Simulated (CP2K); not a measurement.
**MNDO run of C4H6O4 (dimethyl oxalate)**

What is the vertical electron affinity of C4H6O4 (dimethyl oxalate) at MNDO? 

The results are computed with CP2K 2026.2.

1 further run of the same task is left out (it didn't finish).

### Step 1. The system as given

C4H6O4: 14 atoms, total charge 0, spin state singlet. SMILES: `COC(=O)C(=O)OC`. The shape is that of a GFN2-xTB optimisation. This is one conformer, not always the lowest.

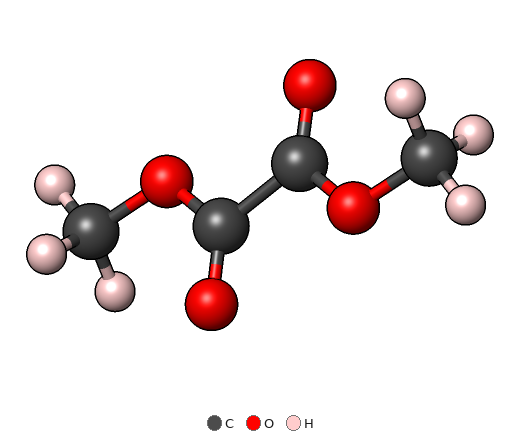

The structure, seen from a chosen angle (carbon dark grey, oxygen red, hydrogen pink).

### Step 2. The energy at MNDO

Input file molecule.xyz:

```xyz
14

C      2.903550     0.433650    -0.552250
O      1.666680     0.504200     0.147990
C      0.632190    -0.082270    -0.431390
O      0.656780    -0.658660    -1.484890
C     -0.629450     0.076020     0.439130
O     -0.652550     0.640620     1.498970
O     -1.666220    -0.497650    -0.148900
C     -2.904950    -0.428890     0.548010
H      3.630730     0.954650     0.063970
H      2.811430     0.911600    -1.529670
H      3.195610    -0.608400    -0.697870
H     -3.203360     0.612330     0.685570
H     -2.812790    -0.899840     1.528550
H     -3.627660    -0.957370    -0.067210
```

Input file calc.inp:

```
&FORCE_EVAL
  METHOD QS
  &DFT
    CHARGE 0
    MULTIPLICITY 1
    &QS
      METHOD MNDO
      EPS_DEFAULT 1.0E-10
      &SE
        &COULOMB
          CUTOFF [angstrom] 50
          RC_RANGE [angstrom] 0
        &END COULOMB
        &EXCHANGE
          CUTOFF [angstrom] 50
          RC_RANGE [angstrom] 0
        &END EXCHANGE
      &END SE
    &END QS
    &POISSON
      PERIODIC NONE
      POISSON_SOLVER ANALYTIC
    &END POISSON
    &SCF
      SCF_GUESS ATOMIC
      EPS_SCF 1.0E-07
      MAX_SCF 50
      &OT ON
        MINIMIZER DIIS
        PRECONDITIONER FULL_SINGLE_INVERSE
      &END OT
      &OUTER_SCF
        EPS_SCF 1.0E-07
        MAX_SCF 8
      &END OUTER_SCF
    &END SCF
    &PRINT
      &MOMENTS
        PERIODIC F
        REFERENCE COM
        MAX_MOMENT 1
      &END MOMENTS
      &MO_CUBES
        NLUMO 1
        NHOMO -1
        WRITE_CUBE F
      &END MO_CUBES
      &HIRSHFELD OFF
      &END HIRSHFELD
    &END PRINT
  &END DFT
  &SUBSYS
    &CELL
      ABC [angstrom] 19.3 13.9 15.1
      PERIODIC NONE
    &END CELL
    &TOPOLOGY
      COORD_FILE_NAME molecule.xyz
      COORD_FILE_FORMAT XYZ
      &CENTER_COORDINATES
      &END CENTER_COORDINATES
    &END TOPOLOGY
  &END SUBSYS
&END FORCE_EVAL

&GLOBAL
  PROJECT_NAME calc
  RUN_TYPE ENERGY
  PRINT_LEVEL MEDIUM
&END GLOBAL
```

On the command line:

```
$ OMP_NUM_THREADS=1 cp2k.psmp -i calc.inp -o calc.out
```

Standard output, shortened:

```text
CP2K| version string:                                       CP2K version 2026.2
[...]
 GLOBAL| Method name                                                        CP2K
[...]
 GLOBAL| Run type                                                         ENERGY
[...]
                             - Atoms:                                         14
[...]
                             - Spherical basis functions:                     38
[...]
 Number of electrons:                                                         46
[...]
     1 OT DIIS     0.80E-01    0.0     0.27812198       -57.8326611039 -5.78E+01
[...]
    23 OT DIIS     0.80E-01    0.0     0.00000009       -69.2699323047 -2.17E-12
  *** SCF run converged in    23 steps ***
  Core-core repulsion energy [eV]:                           5068.36799732234886
  Core Hamiltonian energy [eV]:                             -3055.28175643830446
  Two-electron integral energy [eV]:                        -7796.03391708895651
  Electronic energy [eV]:                                   -6953.29871498278317
  Total energy [eV]:                                        -1884.93071766043386
  Atomic reference energy [eV]:                              1878.44309694484969
  Heat of formation [kcal/mol]:                              -149.60809968037231
[...]
 SE_DIPOLE| Moment [Debye]          0.00334171      -0.01251221       0.01018086
 SE_DIPOLE| Derivative [a.u.]       0.00000000       0.00000000       0.00000000
 *** WARNING in qs_scf_post_se.F:140 :: Printing of MO cube files not ***
 *** implemented for Semi-Empirical method.                           ***
 ENERGY| Total FORCE_EVAL ( QS ) energy [hartree]            -69.269932304684303
[...]
```

Run time: 0.66 s. Hardware: 1 thread of Arm Neoverse V2, shared host.

### Step 3. The doublet anion, same level

molecule.xyz is that of step 2.

Input file molecule.inp:

```
&FORCE_EVAL
   METHOD QUICKSTEP
   &DFT
      CHARGE -1
      MULTIPLICITY 2
      UKS T
      &QS
         METHOD MNDO
         EPS_DEFAULT 1.0E-10
         &SE
            &COULOMB
               CUTOFF [angstrom] 50
               RC_RANGE [angstrom] 0
            &END COULOMB
            &EXCHANGE
               CUTOFF [angstrom] 50
               RC_RANGE [angstrom] 0
            &END EXCHANGE
         &END SE
      &END QS
      &POISSON
         PERIODIC NONE
         POISSON_SOLVER ANALYTIC
      &END POISSON
      &SCF
         SCF_GUESS ATOMIC
         EPS_SCF 1.0E-07
         MAX_SCF 80
         ADDED_MOS 8
         &DIAGONALIZATION
            ALGORITHM STANDARD
         &END DIAGONALIZATION
         &MIXING
            METHOD DIRECT_P_MIXING
            ALPHA 0.4
         &END MIXING
      &END SCF
      &PRINT
         &MOMENTS
            PERIODIC F
            REFERENCE COM
            MAX_MOMENT 1
         &END MOMENTS
         &MO ON
            ENERGIES T
            OCCUPATION_NUMBERS T
            NDIGITS 6
            &EACH
               QS_SCF 0
            &END EACH
            ADD_LAST NUMERIC
         &END MO
         &HIRSHFELD OFF
         &END HIRSHFELD
      &END PRINT
   &END DFT
   &SUBSYS
      &CELL
         ABC [angstrom] 19.3 13.9 15.1
         PERIODIC NONE
      &END CELL
      &TOPOLOGY
         COORD_FILE_NAME molecule.xyz
         COORD_FILE_FORMAT XYZ
         &CENTER_COORDINATES
         &END CENTER_COORDINATES
      &END TOPOLOGY
   &END SUBSYS
&END FORCE_EVAL
&GLOBAL
   PROJECT molecule
   RUN_TYPE ENERGY
   PRINT_LEVEL MEDIUM
&END GLOBAL
```

On the command line:

```
$ OMP_NUM_THREADS=1 cp2k.psmp -i molecule.inp -o molecule.out
```

Standard output, shortened:

```text
CP2K| version string:                                       CP2K version 2026.2
[...]
 GLOBAL| Method name                                                        CP2K
[...]
 GLOBAL| Run type                                                         ENERGY
[...]
                             - Atoms:                                         14
[...]
                             - Spherical basis functions:                     38
[...]
 Number of electrons:                                                         24
[...]
     1 P_Mix/Diag. 0.40E+00    0.0     0.39815275       -56.7848573102 -5.68E+01
[...]
    55 DIIS/Diag.  0.67E-07    0.0     0.00000010       -69.2860316259 -5.68E-14
  *** SCF run converged in    55 steps ***
  Core-core repulsion energy [eV]:                           5068.36799732234886
  Core Hamiltonian energy [eV]:                             -3100.16819843691655
  Two-electron integral energy [eV]:                        -7707.13720270861722
  Electronic energy [eV]:                                   -6953.73679979122517
  Total energy [eV]:                                        -1885.36880246887654
  Atomic reference energy [eV]:                              1878.44309694484969
  Heat of formation [kcal/mol]:                              -159.71057616030726
[...]
 SE_DIPOLE| Moment [Debye]          0.00604268      -0.02042261       0.01543898
 SE_DIPOLE| Derivative [a.u.]       0.00000000       0.00000000       0.00000000
 ENERGY| Total FORCE_EVAL ( QS ) energy [hartree]            -69.286031625863700
[...]
```

Wall time 0.34 s (1 thread of Arm Neoverse V2, shared host).

### Step 4. Summary of results

At MNDO:

```
                                         quantity            value
                     singlet C4H6O4: total energy     -69.26993 Eh
                    singlet C4H6O4: dipole moment           0.02 D
                singlet C4H6O4: heat of formation  -149.6 kcal/mol
                      doublet anion: total energy     -69.28603 Eh
doublet anion: HOMO energy (highest over α and β)         -0.84 eV
 doublet anion: LUMO energy (lowest over α and β)          6.64 eV
                 doublet anion: heat of formation  -159.7 kcal/mol
vertical electron affinity (to the doublet anion)         0.438 eV
```

**Reading.** At fixed nuclei the extra electron is bound by 0.44 eV (42.3 kJ/mol). A minimal valence basis can't be trusted even for the sign of an electron affinity.
